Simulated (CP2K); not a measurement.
# Allyl alcohol: bond lengths and angles

Allyl alcohol (C₃H₆O), its geometry optimised with PBE in CP2K. Hydrogen atoms carry no label.

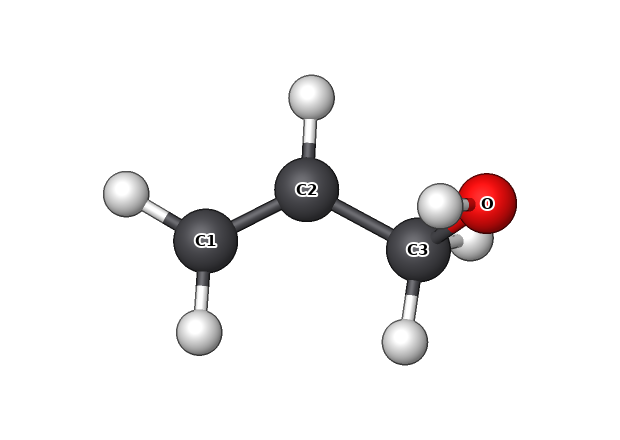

The atoms other than hydrogen don't lie in one plane. Among the bonds without hydrogen the shortest is a C–C bond with 1.338 Å, the longest a C–C bond with 1.498 Å. As a rule a carbon–carbon single bond measures about 1.54 Å, a double bond 1.34 Å and a triple bond 1.20 Å, so the lengths tell the bonds apart.

| bond | length (Å) |
| --- | --- |
| C1–C2 | 1.338 |
| C2–C3 | 1.498 |
| C3–O | 1.446 |

| angle | degrees |
| --- | --- |
| C1–C2–C3 | 124.0 |
| C2–C3–O | 111.9 |

Measured cost: 9.9 min on 2 threads of Arm Neoverse V2, shared host (CP2K, relaxation, PBE, C3H6O, 10 atoms, basis TZV2P-MOLOPT).
